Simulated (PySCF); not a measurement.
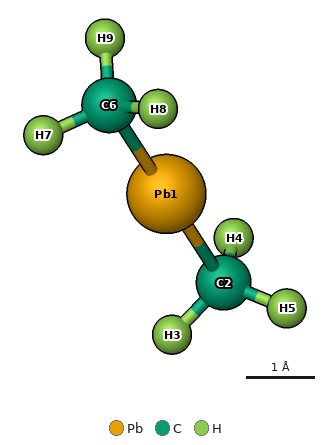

**Figure 1.** The structure (ball-and-stick view, seen at an oblique angle; atoms are numbered from 1 in the order of the input). Sticks mark near contacts. Bond lengths as drawn: C–H 1.10 Å and C–Pb 2.23 Å.

**Two runs on C$_{2}$H$_{6}$Pb**

System: C$_{2}$H$_{6}$Pb, charge +2.
Method of run A: RKS PBE0, Pb def2-SVP with ECP60, C def2-SVP, H def2-SVP; non-relativistic Hamiltonian with a scalar-relativistic core potential; density fitting (PySCF 2.14.0).

Text and figures count atoms from 1; the logs count them from 0 in places.

## The input, run A
```python
mol = gto.M(atom='''
Pb     0.00000    -0.00000    -0.00000
C      2.22748    -0.00000    -0.00000
H      2.50650    -0.00004    -1.06834
H      2.50650     0.92523     0.53414
H      2.50650    -0.92519     0.53420
C     -2.22748     0.00000     0.00000
H     -2.50650    -0.00004    -1.06834
H     -2.50650    -0.92519     0.53420
H     -2.50650     0.92523     0.53414''',
    basis={'Pb': 'def2-SVP', 'C': 'def2-SVP', 'H': 'def2-SVP'},
    ecp={'Pb': 'def2-SVP'},
    charge=2, spin=0)
mf = dft.RKS(mol, xc='PBE0')
mf.grids.atom_grid = (50, 194)  # f atoms: at least (60, 302), unpruned
mf = mf.density_fit()  # Pb def2-universal-JKFIT, C def2-universal-JKFIT, H def2-universal-JKFIT
mf.conv_tol = 1e-08; mf.max_cycle = 55
mf.kernel(dm0)
```

The script is an equivalent of the set-up of the self-consistent field. The run itself was carried out by a driver, which started from the orbitals of the step before it where there was one and computed the further properties.

Launched with:
```bash
OMP_NUM_THREADS=2 python <driver script>
```

Hardware: 2 threads of Arm Neoverse V1, 24 GiB of memory available, shared host.

## Output (run A)
```
init E= -271.384836979586
  HOMO = -0.791223794137197  LUMO = -0.60970525065591  gap/eV = 4.93937
cycle= 1 E= -271.710084254012  delta_E= -0.325  |g|= 0.351  |ddm|= 2.66
  HOMO = -0.674545188758906  LUMO = -0.473223177080788  gap/eV = 5.47825
cycle= 2 E= -271.727608057055  delta_E= -0.0175  |g|= 0.276  |ddm|= 0.758
  HOMO = -0.726082324551014  LUMO = -0.502317170197689  gap/eV = 6.08896
cycle= 3 E= -271.748013979177  delta_E= -0.0204  |g|= 0.0337  |ddm|= 0.269
  HOMO = -0.725291192710904  LUMO = -0.50675435658863  gap/eV = 5.94669
cycle= 4 E= -271.748341791482  delta_E= -0.000328  |g|= 0.0106  |ddm|= 0.0562
  HOMO = -0.725573593340041  LUMO = -0.505645444062444  gap/eV = 5.98455
cycle= 5 E= -271.748375256601  delta_E= -3.35e-05  |g|= 0.00129  |ddm|= 0.0199
  HOMO = -0.725692880547008  LUMO = -0.505754274246975  gap/eV = 5.98483
cycle= 6 E= -271.748375610254  delta_E= -3.54e-07  |g|= 7.66e-05  |ddm|= 0.00193
  HOMO = -0.725692986572854  LUMO = -0.505746432236435  gap/eV = 5.98505
cycle= 7 E= -271.748375612256  delta_E= -2e-09  |g|= 5.97e-06  |ddm|= 0.000227
  HOMO = -0.725692349027621  LUMO = -0.50574711676856  gap/eV = 5.98501
Extra cycle  E= -271.748375612261  delta_E= -5e-12  |g|= 6.14e-06  |ddm|= 1.63e-05
converged SCF energy = -271.748375612261
```

For run B the input was changed thus:
```diff
-Pb     0.00000    -0.00000    -0.00000
-C      2.22748    -0.00000    -0.00000
-H      2.50650    -0.00004    -1.06834
-H      2.50650     0.92523     0.53414
-H      2.50650    -0.92519     0.53420
-C     -2.22748     0.00000     0.00000
-H     -2.50650    -0.00004    -1.06834
-H     -2.50650    -0.92519     0.53420
-H     -2.50650     0.92523     0.53414''',
+Pb     0.00000     0.00000     0.00000
+C      1.99440     0.00000     0.89250
+H      2.74580     0.00000     0.10290
+H      2.11610     0.89000     1.51000
+H      2.11610    -0.89000     1.51000
+C     -1.99440     0.00000     0.89250
+H     -2.74580     0.00000     0.10290
+H     -2.11610    -0.89000     1.51000
+H     -2.11610     0.89000     1.51000''',
```

Predict how the results change.

With the same method and basis, run B lies 20.4 kcal/mol higher. The HOMO goes from −19.75 to −20.00 eV. The LUMO goes from −13.76 to −15.63 eV. The number of SCF iterations is the same.

## Output (run B)
```
init E= -271.448762027043
  HOMO = -0.804033620243104  LUMO = -0.683885462865447  gap/eV = 3.26940
cycle= 1 E= -271.669515122988  delta_E= -0.221  |g|= 0.396  |ddm|= 2.69
  HOMO = -0.675182783557737  LUMO = -0.530714468804135  gap/eV = 3.93118
cycle= 2 E= -271.682459683086  delta_E= -0.0129  |g|= 0.35  |ddm|= 0.78
  HOMO = -0.735025267899529  LUMO = -0.571743288831517  gap/eV = 4.44313
cycle= 3 E= -271.715258082683  delta_E= -0.0328  |g|= 0.0434  |ddm|= 0.333
  HOMO = -0.734924635260526  LUMO = -0.574952771770654  gap/eV = 4.35306
cycle= 4 E= -271.715872879855  delta_E= -0.000615  |g|= 0.00896  |ddm|= 0.0753
  HOMO = -0.734929505790976  LUMO = -0.57417429774701  gap/eV = 4.37437
cycle= 5 E= -271.715898270406  delta_E= -2.54e-05  |g|= 0.00127  |ddm|= 0.0188
  HOMO = -0.735061778521931  LUMO = -0.574220978547975  gap/eV = 4.37670
cycle= 6 E= -271.715898664246  delta_E= -3.94e-07  |g|= 0.000144  |ddm|= 0.00203
  HOMO = -0.735067735608389  LUMO = -0.574219049696149  gap/eV = 4.37692
cycle= 7 E= -271.715898671547  delta_E= -7.3e-09  |g|= 3.88e-05  |ddm|= 0.000285
  HOMO = -0.735066051291769  LUMO = -0.574216874132647  gap/eV = 4.37693
Extra cycle  E= -271.715898671943  delta_E= -3.96e-10  |g|= 2.22e-05  |ddm|= 7.94e-05
converged SCF energy = -271.715898671943
```

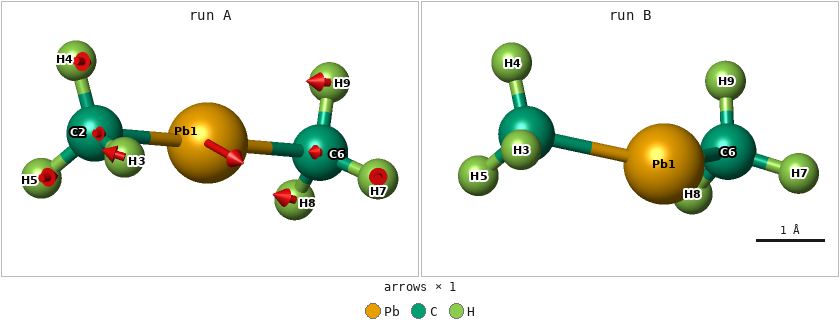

**Figure 2.** The two input geometries at one scale (ball-and-stick view, seen at a tilt). The red arrows on the first give the shifts of the atoms after the best rigid fit, at true length. The atom that moves furthest after the best rigid fit is Pb1 (0.89 Å). By element the largest moves are Pb 0.89 Å, H 0.40 Å, C 0.23 Å. Among the contacts that change: Pb1–C2 2.227 → 2.185 Å, C2–H3 1.104 → 1.090 Å.

## The two runs side by side

| quantity | run A | run B |
| --- | --- | --- |
| outcome | converged | converged |
| total energy (hartree) | −271.748376 | −271.715899 |
| HOMO (eV) | −19.75 | −20.00 |
| LUMO (eV) | −13.76 | −15.63 |
| SCF iterations | 7 | 7 |
| basis functions | 84 | 84 |
| wall time (shared host) | 1 s | 1.5 s |
